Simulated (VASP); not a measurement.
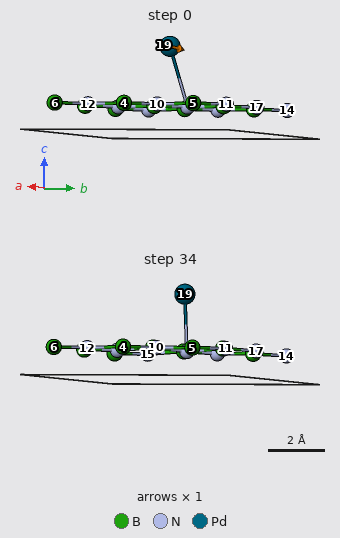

The structure of a slab of composition B$_{9}$PdN$_{9}$ before (top) and after (bottom) a relaxation, at one scale. The orange arrows give the displacements, at their true length.

A ball-and-stick model of the cell of the calculation, outlined in the plane, without the vacuum (origin shifted), seen from a free direction.

The run lets the atoms move in a fixed cell.

These are results of Kohn-Sham DFT of a periodic cell, PBEsol, VASP PAW PBE potentials, recommended (VASP 6.6.1), not measurements.

Input file:
```
SYSTEM = B9PdN9
PREC     = Accurate       ! precision mode
ENCUT    = 520            ! plane-wave cutoff, eV
EDIFF    = 1E-6           ! SCF threshold, eV
ISMEAR   = 0              ! smearing method
SIGMA    = 0.05           ! smearing width, eV
LREAL    = Auto         
LASPH    = .TRUE.         ! aspherical terms in the spheres
NELM     = 100            ! most SCF steps
ALGO     = Fast           ! electronic algorithm
ISIF     = 2              ! what is computed and relaxed
LWAVE    = .FALSE.        ! write WAVECAR
LCHARG   = .FALSE.        ! write CHGCAR
GGA      = PS             ! functional
IBRION   = 2              ! ionic algorithm
NSW      = 80             ! ionic steps
EDIFFG   = -0.03          ! ionic threshold
```

Command:
```bash
cat potpaw_PBE.64/B/POTCAR potpaw_PBE.64/N/POTCAR potpaw_PBE.64/Pd/POTCAR > POTCAR
mpirun -np 1 vasp_std > vasp.out
```

What changed between the two?

Answer. The run was cut off at its time limit before the relaxation converged, so the last structure is only a point on the way. After 34 geometry steps the energy has fallen by 0.266 eV per cell of the calculation. The largest force component goes from 1.1 to 0.075 eV/Å. The largest move relative to the layer's centre is that of the Pd atom, 0.65 Å at 79° to the normal (−c side). By element the largest moves are Pd 0.65 Å, B 0.10 Å, N 0.06 Å. The cell stays as it was. Some distances before and after: N–Pd 2.308 → 2.078 Å, B–N 1.449 → 1.467 Å, B–N 1.449 → 1.444 Å. Among the angles between lasting bonds that change: B–N–Pd 70.8° → 83.6°, B–N–Pd 99.7° → 88.1°, B–N–Pd 99.2° → 87.8°.

Cost: the PBEsol relaxation behind this (19 atoms in its input) was stopped at its time limit after 69 min of wall time on one MPI rank of Intel Xeon 6975P-C (Granite Rapids). The host was shared, so the time is rough.
